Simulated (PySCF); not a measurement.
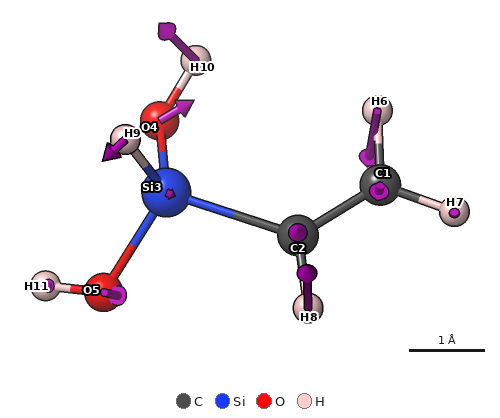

A relaxation of C2H6O2Si. The starting structure is drawn; purple arrows show the displacements, magnified 2 times. The two geometries are superimposed by the best rigid fit.

The picture is a ball-and-stick view, seen at a tilt.

The start comes from GFN2-xTB. Its atoms were then displaced at random by about 0.01 Å.

All numbers below come from PBE0-D3(BJ)/def2-SVP geometry optimisation, gas phase in PySCF 2.14.0, density-fitted response routines. 

Which element moves most?

Answer. Hydrogen: up to 0.63 Å, against 0.31 Å for oxygen.

What did the optimiser do to the structure, and how much energy did it gain?

Answer. The largest move after the best rigid fit is that of H6, 0.63 Å. Largest moves by element: H 0.63 Å, O 0.31 Å, C 0.20 Å, Si 0.07 Å. Among the contacts that change: Si3–O4 1.605 → 1.667 Å, C2–Si3 1.894 → 1.854 Å, Si3–O5 1.620 → 1.655 Å, C1–H7 1.075 → 1.096 Å. Among the angles between lasting bonds that change: Si3–O4–H10 122.8° → 116.4°, C1–C2–Si3 126.5° → 121.0°, C1–C2–H8 115.6° → 118.8°. Among other motions, groups turn about Si3–O4 by about 35°, C2–Si3 by about 30°, Si3–O5 by about 25°. The energy falls by 0.214 eV in 8 geometry steps. Cost: 56 s on 1 thread of Arm Neoverse N1 (shared host).
